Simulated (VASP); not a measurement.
# Band structure of SnSeS

A single layer of SnSeS with a hexagonal cell, 3.1 Å from its lowest to its highest nuclei, a = 3.739 Å in the plane. The bands below were taken from a PBE calculation by VASP (a plane-wave cutoff of 300 eV and 9 × 9 × 1 k-points). Dots are the computed points. Zero is the top of the valence band.

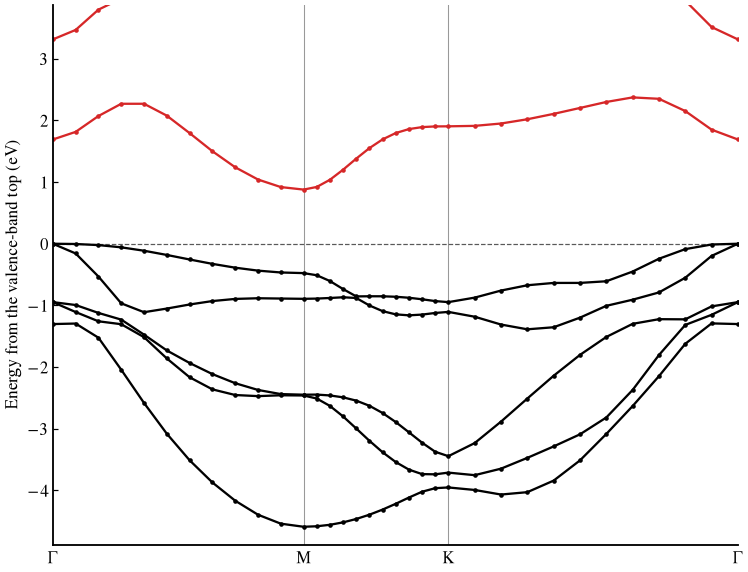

On the lines shown, the highest filled state is at Γ, the lowest empty one at M. That makes an indirect gap of 0.88 eV. Vertical transitions start at 1.35 eV, at M. The top valence bands (5 of them) reach down to −4.6 eV. Spin–orbit coupling is left out.

The run (VASP, SCF and bands, PBE, SnSeS, 3 atoms, k-mesh 9×9×1, cutoff 300 eV) took 17 s on 8 MPI ranks of AMD EPYC 9R45 (Zen 5), shared host.
